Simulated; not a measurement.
# Sn2GeO3: further runs on a relaxed guess

The task, for Sn2GeO3: see whether it has a gap, which orbitals make up the states near it and how charge is shared, tighten the relaxation and compute its phonons.

Computed with an electronic-structure code (DFT PBE, scalar-relativistic, plane waves, PAW, unless a step's input says otherwise).

1 further run of the same task is left out (set aside as unsound or not needed). Runs told in other sessions of the task aren't counted.

## (1) Starting point

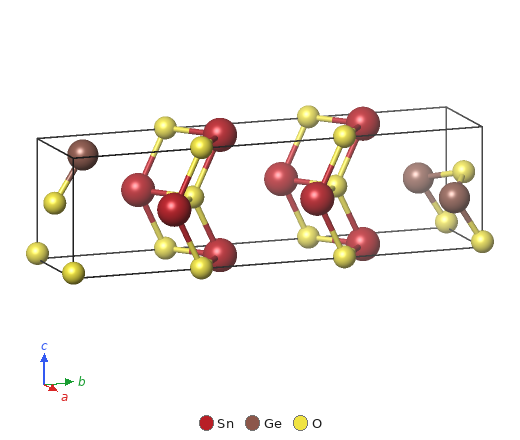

Start, viewed slightly off an axis; tin red, germanium brown, oxygen yellow. Atoms on the faces are drawn again on the opposite ones.

Coordinates:

```xyz
12
Lattice="3.4970 0.0000 0.0000 0.0000 14.8890 0.0000 0.0000 0.0000 4.1899" Properties=species:S:1:pos:R:3 pbc="T T T"
Sn    1.7485    6.0019    0.0283
Sn    1.7485   11.2089    0.0323
Sn    0.0000    8.8871    2.1232
Sn    0.0000    3.6801    2.1272
Ge    1.7485    1.0084    3.8859
Ge    0.0000   13.8807    1.7910
O     1.7485    5.0117    2.1232
O     1.7485   10.2169    2.1214
O     1.7485   14.8756    2.2814
O     0.0000    4.6722    0.0264
O     0.0000    9.8773    0.0282
O     0.0000    0.0135    0.1864
```

It is the end of an earlier relaxation with the same method, from a generated guess; it is a trial structure. At a tolerance of 0.02 Å it has space group Pmn2_1 (No. 31); it has 18.18 Å³/atom, an uncorrected energy of -1.19 eV/atom over the elements.

## (2) Electronic structure at the relaxed geometry

Input file input.yaml:

```yaml
crystal:
  lattice:
    - [3.4969798787, 0.0, 0.0]
    - [0.0, 14.8890137303, 0.0]
    - [0.0, 0.0, 4.1898723211]
  atoms:
    - { symbol: Sn, position: [0.5, 0.4031091578, 0.0067549816] }
    - { symbol: Sn, position: [0.5, 0.7528280699, 0.0076988137] }
    - { symbol: Sn, position: [0.0, 0.5968908422, 0.5067549816] }
    - { symbol: Sn, position: [0.0, 0.2471719301, 0.5076988137] }
    - { symbol: Ge, position: [0.5, 0.0677249581, 0.9274515685] }
    - { symbol: Ge, position: [0.0, 0.9322750419, 0.4274515685] }
    - { symbol: O, position: [0.5, 0.3366069827, 0.5067346184] }
    - { symbol: O, position: [0.5, 0.6862006024, 0.5063104325] }
    - { symbol: O, position: [0.5, 0.9990966156, 0.5444989509] }
    - { symbol: O, position: [0.0, 0.3137993976, 0.0063104325] }
    - { symbol: O, position: [0.0, 0.6633930173, 0.0067346184] }
    - { symbol: O, position: [0.0, 0.0009033844, 0.0444989509] }
basis:
  ecutwfc: 420
kpoints:
  mp_grid: { grid: [8, 2, 8] }
  band_path:
    path:
      - [[0.0, 0.0, 0.0], [0.5, 0.0, 0.0], [0.5, 0.5, 0.0], [0.0, 0.5, 0.0], [0.0, 0.0, 0.0], [0.0, 0.0, 0.5], [0.5, 0.0, 0.5], [0.5, 0.5, 0.5], [0.0, 0.5, 0.5], [0.0, 0.0, 0.5]]
      - [[0.5, 0.0, 0.0], [0.5, 0.0, 0.5]]
      - [[0.0, 0.5, 0.0], [0.0, 0.5, 0.5]]
      - [[0.5, 0.5, 0.0], [0.5, 0.5, 0.5]]
    npoints: 10
hamiltonian:
  xc: pbe
scf:
  occupations: { method: gaussian, width: 0.02 }
  n_extra_bands: 30
output:
  forces: true
  stress: true
  eigenvalues: true
  populations: true
  dos: { projected: true, de: 0.02, nscf_kmesh: { grid: [12, 3, 12] } }
  bader: false
  write_density: true
  write_potential: true
  elf: true
  volumetric_format: npy
```

Command:

```console
> dft run input.yaml --threads 4 --pin off --max-ram 8192MiB --backend cpu --events-out ev --progress --plain --runs-dir out
```

What it wrote:

```text
Warning: RAYON_NUM_THREADS=4 ignored (pool sized by the plan → 4); use --threads N
scf.n_extra_bands = 30 over 60 filled bands (N_el = 120.0): the run solves 90 bands
Engine: dft, aarch64-unknown-linux-gnu
Pseudopotentials: kind: paw
Pseudopotential: Sn, paw, valence charge 14, recommended cutoff 420 eV (normal), Sn.paw
Pseudopotential: Ge, paw, valence charge 14, recommended cutoff 420 eV (normal), Ge.paw
Pseudopotential: O, paw, valence charge 6, recommended cutoff 420 eV (normal), O.paw
Functional definition: PBE
  parameter kappa = 0.804
  parameter beta = 0.06672455060314922
  exchange = pbe_x(kappa = kappa, mu = beta*pi^2/3)
  correlation = pbe_c(beta = beta)
Crystal: 12 atoms, lattice volume = 218.152 Å³
Basis set: ecut = 420 eV, 4233 PW (Γ), exchange–correlation on 48×200×60 points (8 copies of the dense FFT grid, shifted against one another)
Bands: 90, of which v1, the nominal top of the filled ones, is band 60 counted from 1 (59 counted from 0)
Symmetry: 4 space group operations
Space group: Pmn21 (ITA 31), of the structure as read, at distance tolerance 6.0e-5 Å
k-points: 50 of 128 (time reversal used)
Non-local potential: Sn, projectors of the file, l = 0: 2, l = 1: 2, l = 2: 2, l = 3: 2
Non-local potential: Ge, projectors of the file, l = 0: 2, l = 1: 2, l = 2: 3, l = 3: 1
Non-local potential: O, projectors of the file, l = 0: 2, l = 1: 2, l = 2: 1
PAW form: soft (Blöchl's): semilocal exchange-correlation on the pseudo side does not see the compensation charge
PAW one-centre angular grid: Sn, 590 points (default); XC on 64 Gauss nodes
PAW one-centre angular grid: Ge, 590 points (default); XC on 64 Gauss nodes
PAW one-centre angular grid: O, 110 points (default); XC on 64 Gauss nodes
Initial density: superposition of atomic densities (neutral atoms: chi_scale 0, normalization atom), corrected by the library's trained network
Initial wavefunctions: pseudopotential atomic-orbital guess
Functional: x = pbe(κ = 0.804, μ = 0.2195149727645171), c = pbe(β = 0.06672455060314922)
SCF iter   1: F=—  HF=-36090.895581 eV  |F-HF|=—  |Δ(HF+E_count)|=         —  Δρ=2.07e-3  dr2=3.22e-2  ethr=1.77e-3  ⟨swp⟩=5.9  Hψ=19665  notcnv=0  defer=458
preconditioner: auto → Resta (q_TF=auto, 2.470 Å⁻¹)  ε∞=2.6  [insulator: Δε(μ)=0.930 eV  Ē_g=21.847 eV  σ=0.020 eV  W_gap=1.00  n_scr=58 (ndim 8)  ℏωp=27.5 eV  f_vac=0.045  D(μ)=0.00/eV (n_scr^D=0)  ε∞_Penn≈2.6]
SCF iter   2: F=—  HF=-36090.890835 eV  |F-HF|=—  |Δ(HF+E_count)|=   4.75e-3  Δρ=1.17e-3  dr2=2.64e-3  ethr=2.68e-5  ⟨swp⟩=2.4  Hψ=7112  notcnv=0  defer=1174
SCF iter   3: F=—  HF=-36090.891304 eV  |F-HF|=—  |Δ(HF+E_count)|=   4.70e-4  Δρ=6.58e-4  dr2=7.88e-4  ethr=2.20e-6  ⟨swp⟩=2.3  Hψ=6571  notcnv=0  defer=1174
SCF iter   4: F=—  HF=-36090.891641 eV  |F-HF|=—  |Δ(HF+E_count)|=   3.36e-4  Δρ=3.32e-4  dr2=2.03e-4  ethr=6.56e-7  ⟨swp⟩=2.0  Hψ=4664  notcnv=0  defer=1174
SCF iter   5: F=—  HF=-36090.891734 eV  |F-HF|=—  |Δ(HF+E_count)|=   9.35e-5  Δρ=8.95e-5  dr2=1.75e-5  ethr=1.69e-7  ⟨swp⟩=2.0  Hψ=4587  notcnv=0  defer=1174
SCF iter   6: F=—  HF=-36090.891577 eV  |F-HF|=—  |Δ(HF+E_count)|=   1.57e-4  Δρ=4.47e-5  dr2=4.23e-6  ethr=1.46e-8  ⟨swp⟩=2.0  Hψ=4582  notcnv=0  defer=1174
SCF iter   7: F=—  HF=-36090.891579 eV  |F-HF|=—  |Δ(HF+E_count)|=   1.44e-6  Δρ=1.68e-5  dr2=3.97e-7  ethr=3.52e-9  ⟨swp⟩=2.0  Hψ=4554  notcnv=0  defer=1174
SCF iter   8: F=-36090.891579 eV  HF=-36090.891579 eV  |F-HF|=1.06e-8  |Δ(HF+E_count)|=   4.69e-7  Δρ=6.19e-6  dr2=8.03e-8  ethr=8.33e-11  ⟨swp⟩=17.9  Hψ=35336  notcnv=0
SCF 1 converged in 8 iterations: F = -36090.891579 eV  dr2 = 8.03e-8
NSCF: frozen V_eff on 124 k-points
NSCF: frozen V_eff on 98 k-points
SCF converged after 8 iterations
Free energy (F): -36090.891579 eV
Harris-Foulkes:  -36090.891579 eV  (|F-HF|=1.06e-8)
Internal energy: -36090.891579 eV  (E = F + TS)
E sigma→0 (E₀):  -36090.891579 eV
Fermi energy:    8.434503 eV
--- Per-component energies (eV) ---
  E_band       = -813.650217
  E_kinetic    = 2011.629557
  E_local      = -11952.069168  (includes V_loc(G=0)·N_el)
  E_nonlocal   = 990.957519
  E_hartree    = 5727.399085
  E_xc         = -2121.891635
  E_vxc        = -1074.473777  (∫ρ·V_xc dr)
  E_paw        = -21524.589442  (= ΣΔE_a)
  E_vpaw       = -2244.511686  (= ΣTr[D̂ρ^β])
  E_aug_tail   = 0.014942  (compensation charges beyond the density's cutoff)
  E_ewald      = -9222.342437
  E_smearing   = -0.000000  (= −TS)
  E_closure    = 0.000000  (closes the sum)
  Σ components = -36090.891579   (vs F -36090.891579, Δ=0.00e0)
--- Forces (eV/Å), atoms counted from 1 ---
  atom   1  Sn    -0.00000000     0.00037032     0.00033067
  atom   2  Sn    -0.00000000    -0.00009723     0.00018909
  atom   3  Sn    -0.00000000    -0.00037032     0.00033067
  atom   4  Sn    -0.00000000     0.00009723     0.00018909
  atom   5  Ge    -0.00000000     0.00041330     0.00060226
  atom   6  Ge    -0.00000000    -0.00041330     0.00060226
  atom   7  O      0.00000000     0.00064124    -0.00065379
  atom   8  O     -0.00000000     0.00067940     0.00018669
  atom   9  O      0.00000000    -0.00032500    -0.00065924
  atom  10  O     -0.00000000    -0.00067940     0.00018669
  atom  11  O      0.00000000    -0.00064124    -0.00065379
  atom  12  O      0.00000000     0.00032500    -0.00065924
  max |Σ_I F_I| component: 8.66e-6 eV/Å
--- Stress (GPa, compression-positive) ---
       -0.025911       0.000000       0.000000
        0.000000       0.008491       0.000000
        0.000000       0.000000       0.028066
  P = ⅓ Tr σ = 0.0035 GPa (0.035 kbar)
--- Band table (eV; the first three rows and the last of 50) ---
  k-point 0: bands = ["-16.7448", "-16.6547", "-16.6520", "-16.6416", "-16.6366", "-16.5948", "-16.5473", "-16.5447", "-16.5345", "-16.5223", "-13.5759", "-13.5725", "-13.2414", "-13.2386", "-13.1685", "-13.1609", "-13.1596", "-13.1571", "-13.1557", "-13.1547", "-13.1322", "-13.1286", "-13.1241", "-13.1208", "-13.1002", "-13.0935", "-13.0806", "-13.0760", "-13.0732", "-13.0620", "-12.0355", "-11.5295", "-11.5213", "-9.8987", "-9.1979", "-9.1973", "-1.4485", "-0.2402", "0.3644", "1.8869", "1.9132", "1.9669", "2.1888", "2.3340", "3.1425", "3.1638", "3.4068", "3.6551", "3.8649", "4.5697", "4.8029", "4.9727", "5.2906", "5.2928", "5.3890", "5.4130", "5.8298", "6.9196", "7.0379", "7.6704", "9.4357", "10.0622", "10.3298", "10.9558", "11.0722", "11.8109", "12.1359", "12.2180", "12.6564", "12.8379", "13.0327", "13.3440", "14.5436", "14.6181", "14.7921", "14.8114", "15.3426", "15.9959", "16.1966", "16.2620", "16.2926", "16.9602", "17.3245", "17.5165", "18.2696", "19.8003", "20.4450", "20.6865", "20.8934", "21.0780"]
  k-point 1: bands = ["-16.7408", "-16.6566", "-16.6518", "-16.6422", "-16.6359", "-16.5981", "-16.5467", "-16.5438", "-16.5349", "-16.5235", "-13.5639", "-13.5609", "-13.2478", "-13.2450", "-13.1678", "-13.1625", "-13.1606", "-13.1598", "-13.1576", "-13.1563", "-13.1277", "-13.1234", "-13.1207", "-13.1199", "-13.0991", "-13.0979", "-13.0940", "-13.0894", "-13.0757", "-13.0696", "-11.9656", "-11.4373", "-11.4293", "-9.9957", "-9.2894", "-9.2892", "-1.3459", "-0.2142", "0.3245", "1.8047", "2.0508", "2.0668", "2.2624", "2.4308", "2.9000", "3.2159", "3.2233", "3.2362", "4.0805", "4.4540", "4.6645", "4.9354", "5.1990", "5.2015", "5.5138", "5.6113", "5.6990", "6.9866", "7.0613", "7.5795", "9.5076", "10.0352", "10.3643", "10.5646", "10.9501", "11.6748", "12.6359", "12.7761", "12.8319", "13.0051", "13.0081", "13.4377", "14.4250", "14.5746", "14.6597", "14.7755", "15.7786", "16.1408", "16.2011", "16.2196", "16.3729", "17.1698", "17.6157", "17.6928", "18.7315", "19.8317", "20.6163", "20.7974", "20.8554", "21.0761"]
  k-point 2: bands = ["-16.7296", "-16.6629", "-16.6512", "-16.6439", "-16.6335", "-16.6064", "-16.5451", "-16.5413", "-16.5360", "-16.5265", "-13.5300", "-13.5280", "-13.2787", "-13.2757", "-13.1661", "-13.1654", "-13.1653", "-13.1615", "-13.1614", "-13.1605", "-13.1333", "-13.1266", "-13.1165", "-13.1153", "-13.1134", "-13.1094", "-13.0973", "-13.0957", "-13.0741", "-13.0710", "-11.7629", "-11.1827", "-11.1751", "-10.2630", "-9.5491", "-9.5481", "-1.0448", "-0.0995", "0.3090", "1.4531", "1.9900", "2.0905", "2.4772", "2.5551", "2.5895", "2.8406", "3.4275", "3.4451", "4.0845", "4.1401", "4.5902", "4.8026", "4.9427", "4.9462", "5.3380", "5.6655", "5.8182", "6.9388", "6.9920", "7.2012", "9.5901", "9.9412", "10.2319", "11.0430", "11.4887", "11.5621", "12.4242", "12.9690", "13.1147", "13.6459", "13.7149", "13.8315", "13.9525", "14.5802", "14.6412", "14.7739", "15.7972", "15.9109", "16.5584", "16.8770", "17.0322", "17.8653", "18.1657", "18.2109", "19.4492", "19.9041", "20.4108", "20.5021", "20.6600", "20.7210"]
  k-point 49: bands = ["-16.7186", "-16.7186", "-16.6327", "-16.6327", "-16.6120", "-16.6120", "-16.5488", "-16.5488", "-16.5245", "-16.5245", "-13.5162", "-13.5162", "-13.5101", "-13.5101", "-13.1904", "-13.1904", "-13.1840", "-13.1840", "-13.1398", "-13.1398", "-13.1329", "-13.1329", "-13.0834", "-13.0834", "-13.0725", "-13.0725", "-13.0577", "-13.0577", "-13.0503", "-13.0503", "-10.7170", "-10.7170", "-9.9179", "-9.9179", "-9.9077", "-9.9077", "-1.4249", "-1.4249", "-0.2731", "-0.2731", "-0.2389", "-0.2389", "2.9657", "2.9657", "3.2336", "3.2336", "3.2976", "3.2976", "5.2090", "5.2090", "5.6097", "5.6097", "5.7121", "5.7121", "5.8961", "5.8961", "6.4281", "6.4281", "6.5394", "6.5394", "9.0545", "9.0545", "9.4493", "9.4493", "10.8177", "10.8177", "12.0413", "12.0413", "13.1025", "13.1025", "13.2266", "13.2266", "14.0092", "14.0092", "14.0245", "14.0245", "14.8168", "14.8168", "16.3542", "16.3542", "16.6808", "16.6808", "17.7298", "17.7298", "18.6221", "18.6221", "19.4336", "19.4336", "20.5766", "20.5766"]
--- Löwdin populations: 12 sites ---
  site symbol       q [e]
     0     Sn     13.1745
     1     Sn     13.1494
     2     Sn     13.1745
     3     Sn     13.1494
     4     Ge     13.3058
     5     Ge     13.3058
     6      O      6.7581
     7      O      6.7576
     8      O      6.6603
     9      O      6.7576
    10      O      6.7581
    11      O      6.6603
  spilling = 0.003237 (of n_electrons = 120.000000)
```

It took 2.4 min on 4 threads of Arm Neoverse V1, shared host; peak memory 1.8 GiB.

By site:

```
atom  Löwdin electrons
 Sn1             13.17
 Sn2             13.15
 Sn3             13.17
 Sn4             13.15
 Ge5             13.31
 Ge6             13.31
  O7              6.76
  O8              6.76
  O9              6.66
 O10              6.76
 O11              6.76
 O12              6.66
```

The Löwdin counts miss 0.39 of the 120 electrons, which the atomic orbitals do not span, so they are no charges.

bands.tsv at the labelled points (eV, zero at the valence-band top; the bands nearest the gap):

```
point  band 57  band 58  band 59  band 60  band 61  band 62  band 63  band 64
    Γ    -2.15    -1.05    -0.94    -0.30     1.46     2.09     2.35     2.98
    X    -1.48    -1.48    -1.33    -1.33     2.48     2.48     2.56     2.56
    S    -1.60    -1.60    -1.28    -1.28     2.48     2.48     2.56     2.56
    Y    -2.06    -1.60    -0.59    -0.27     1.47     2.04     2.36     2.83
    Γ    -2.15    -1.05    -0.94    -0.30     1.46     2.09     2.35     2.98
    Z    -1.83    -1.83    -1.38    -1.38     2.43     2.43     2.79     2.79
    U    -1.60    -1.60    -1.37    -1.37     0.94     0.94     1.90     1.90
    R    -1.55    -1.55    -1.44    -1.44     1.08     1.08     1.47     1.47
    T    -1.99    -1.99    -1.30    -1.30     2.34     2.34     2.96     2.96
    Z    -1.83    -1.83    -1.38    -1.38     2.43     2.43     2.79     2.79
    X    -1.48    -1.48    -1.33    -1.33     2.48     2.48     2.56     2.56
    U    -1.60    -1.60    -1.37    -1.37     0.94     0.94     1.90     1.90
    Y    -2.06    -1.60    -0.59    -0.27     1.47     2.04     2.36     2.83
    T    -1.99    -1.99    -1.30    -1.30     2.34     2.34     2.96     2.96
    S    -1.60    -1.60    -1.28    -1.28     2.48     2.48     2.56     2.56
    R    -1.55    -1.55    -1.44    -1.44     1.08     1.08     1.47     1.47
```

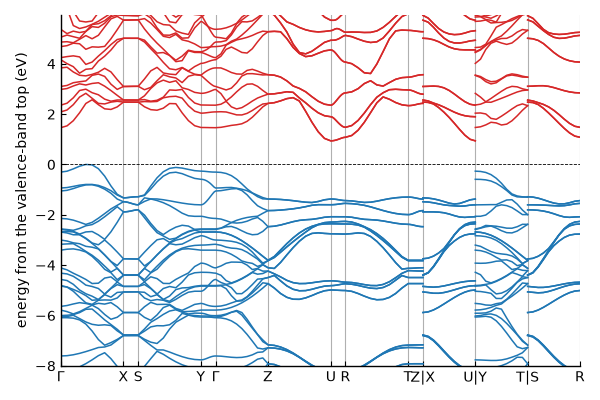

Bands along the path; filled bands blue, empty bands red. Deeper bands lie below the window drawn.

States per cell in windows of 1 eV, from dos.tsv and pdos.tsv (zero at the valence-band top):

| from | to | total | Sn 5s | Sn 5p | Ge 4p | O 2p |
| --- | --- | --- | --- | --- | --- | --- |
| -8 | -7 | 5.09 | 2.11 | 0.13 | 0.05 | 2.30 |
| -7 | -6 | 2.92 | 0.79 | 0.15 | 0.21 | 1.35 |
| -6 | -5 | 6.36 | 0.42 | 0.95 | 0.55 | 4.14 |
| -5 | -4 | 7.53 | 0.17 | 0.95 | 0.43 | 5.72 |
| -4 | -3 | 6.43 | 0.09 | 0.66 | 0.30 | 5.12 |
| -3 | -2 | 8.18 | 0.38 | 0.77 | 0.51 | 6.02 |
| -2 | -1 | 5.85 | 1.31 | 1.18 | 0.44 | 2.40 |
| -1 | 0 | 1.90 | 0.45 | 0.27 | 0.12 | 0.80 |
| 0 | 1 | 0.00 | 0.00 | 0.00 | 0.00 | 0.00 |
| 1 | 2 | 1.48 | 0.07 | 0.73 | 0.29 | 0.16 |
| 2 | 3 | 6.41 | 0.38 | 2.63 | 1.49 | 0.96 |
| 3 | 4 | 4.98 | 0.49 | 1.94 | 1.10 | 0.85 |
| 4 | 5 | 5.09 | 0.15 | 2.27 | 1.26 | 0.70 |
| 5 | 6 | 6.85 | 0.13 | 3.61 | 1.32 | 0.86 |

Below -8 eV lie 76 or so more states.

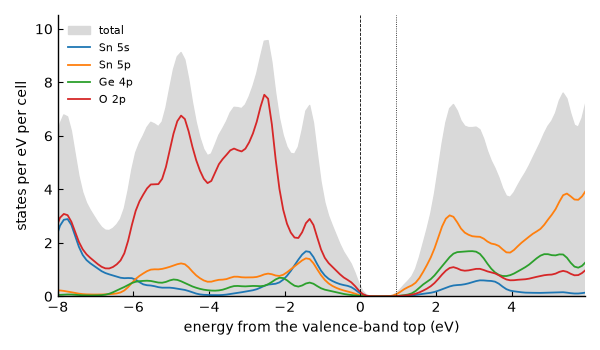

Total and projected density of states, smoothed over about 0.40 eV. The dotted line marks the lowest empty level found on the path.

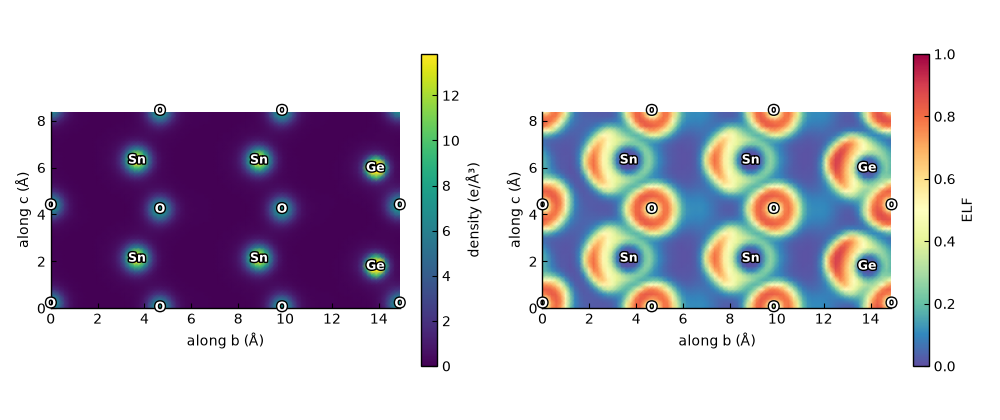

Density (left) and ELF (right) in a lattice plane of the grid's cell (edges 14.89 and 4.19 Å, at 0.000 of the third edge), which holds Sn and Ge and O. Only atoms in the plane are labelled; the density scale stops at 13.83 e/Å³. Both are smooth fields of the valence electrons: close to the nuclei they are not physical.

The highest ELF values outside the cores: 0.89 beside Ge, off the lines to its neighbours, 1.4 Å from Ge; 0.86 beside O, off the lines to its neighbours, 0.6 Å from O; 0.84 in the shell around O, 0.6 Å from O.

## (3) Variant: accuracy medium, ecutwfc left out

Input file input.yaml:

```yaml
crystal:
  lattice:
    - [3.4969798787, 0.0, 0.0]
    - [0.0, 14.8890137303, 0.0]
    - [0.0, 0.0, 4.1898723211]
  atoms:
    - { symbol: Sn, position: [0.5, 0.4031091578, 0.0067549816] }
    - { symbol: Sn, position: [0.5, 0.7528280699, 0.0076988137] }
    - { symbol: Sn, position: [0.0, 0.5968908422, 0.5067549816] }
    - { symbol: Sn, position: [0.0, 0.2471719301, 0.5076988137] }
    - { symbol: Ge, position: [0.5, 0.0677249581, 0.9274515685] }
    - { symbol: Ge, position: [0.0, 0.9322750419, 0.4274515685] }
    - { symbol: O, position: [0.5, 0.3366069827, 0.5067346184] }
    - { symbol: O, position: [0.5, 0.6862006024, 0.5063104325] }
    - { symbol: O, position: [0.5, 0.9990966156, 0.5444989509] }
    - { symbol: O, position: [0.0, 0.3137993976, 0.0063104325] }
    - { symbol: O, position: [0.0, 0.6633930173, 0.0067346184] }
    - { symbol: O, position: [0.0, 0.0009033844, 0.0444989509] }
kpoints:
  mp_grid: { grid: [8, 2, 8] }
hamiltonian:
  xc: pbe
scf:
  occupations: { method: gaussian, width: 0.02 }
output:
  forces: true
  eigenvalues: true
  stress: true
accuracy: medium
```

Command:

```console
> dft run input.yaml --threads 4 --pin off --max-ram 8192MiB --backend cpu --events-out ev --progress --plain --runs-dir out
```

What it wrote, shortened:

```text
Warning: RAYON_NUM_THREADS=4 ignored (pool sized by the plan → 4); use --threads N
[...]
[... 5 set-up lines as earlier in the session ...]
[...]
Crystal: 12 atoms, lattice volume = 218.152 Å³
[...]
  atom   5  Ge    -0.00000000     0.00041977     0.00062830
  atom   6  Ge    -0.00000000    -0.00041977     0.00062830
  atom   7  O      0.00000000     0.00064977    -0.00065338
  atom   8  O     -0.00000000     0.00067366     0.00018689
[...]
--- Stress (GPa, compression-positive) ---
       -0.025894       0.000000       0.000000
       -0.000000       0.008498       0.000000
        0.000000       0.000000       0.028086
  P = ⅓ Tr σ = 0.0036 GPa (0.036 kbar)
--- Band table (eV; the first three rows and the last of 50) ---
[...]
```

It took 20 s on 4 threads of Arm Neoverse V1, shared host; peak memory 0.95 GiB.

| run | ending | energy change | pressure (GPa) | gap (eV) | force (eV/Å) | cycles | time |
| --- | --- | --- | --- | --- | --- | --- | --- |
| step 2 | converged | 0 | 0.0 | 0.96 | 0.00 | 8 | 2.4 min |
| variant | converged | 0.0 meV/atom | 0.0 | 0.96 | 0.00 | 8 | 20 s |

The changed input (accuracy level) leaves the energy the same to the digits printed.

[end of part 1 of 3]
